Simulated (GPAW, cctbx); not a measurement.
# Structure factors of ScAl by PBE, LDA, RPBE and r²SCAN

ScAl in the cubic space group Pm3̄m, a = 3.376 Å. The same cell was run with PBE, LDA, RPBE and r²SCAN in GPAW, and the bars show how far three structure factors of the conventional cell lie from those by PBE. The geometry is the one relaxed with PBE. Core electrons are frozen as in free atoms, for r²SCAN as in those by PBE.

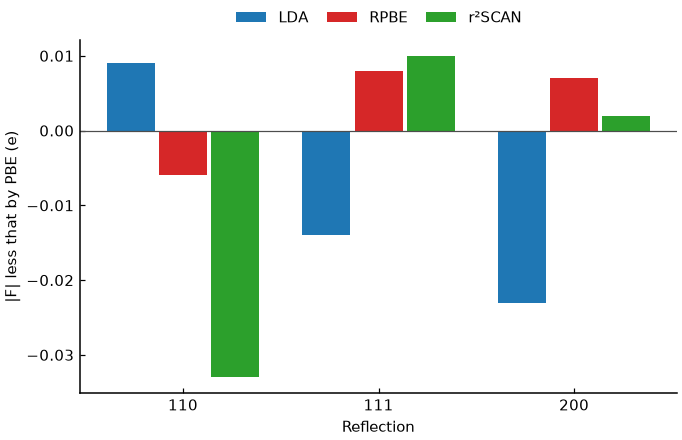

| functional | F(110) (e) | F(111) (e) | F(200) (e) |
| --- | --- | --- | --- |
| PBE | 23.698 | 5.263 | 20.460 |
| LDA | 23.707 | 5.249 | 20.437 |
| RPBE | 23.692 | 5.271 | 20.467 |
| r²SCAN | 23.665 | 5.273 | 20.462 |

The largest difference is −0.033 e, by r²SCAN on 110. For comparison, bonding itself changes |F| of 110 by −0.153 e with PBE, so the choice of functional is a small correction to it. The run says nothing on whether this crystal structure is the stable one.

Values given without a source come from calculations.

Measured cost of the runs behind these results (ScAl), on shared hosts:

| program | run | level | atoms | k-mesh | cutoff | hardware | runs | wall time |
| --- | --- | --- | --- | --- | --- | --- | --- | --- |
| GPAW | SCF and density | PBE | 2 | 7×7×7 | 450 eV | 4 MPI ranks of Arm Neoverse V1 | 1 | 5 s |
| cctbx | structure factors | – | – | – | – | 1 thread of Arm Neoverse V1 | 4 | 0.22 to 0.67 s each |
| GPAW | SCF and density | LDA | 2 | 7×7×7 | 450 eV | 4 MPI ranks of Arm Neoverse V1 | 1 | 4.8 s |
| GPAW | SCF and density | RPBE | 2 | 7×7×7 | 450 eV | 4 MPI ranks of Arm Neoverse V1 | 1 | 5.1 s |
| GPAW | SCF and density | r2SCAN | 2 | 7×7×7 | 450 eV | 4 MPI ranks of Arm Neoverse V1 | 1 | 9.3 s |

Each time is that of one step. Some steps read the files of earlier runs, which need not all be listed here.
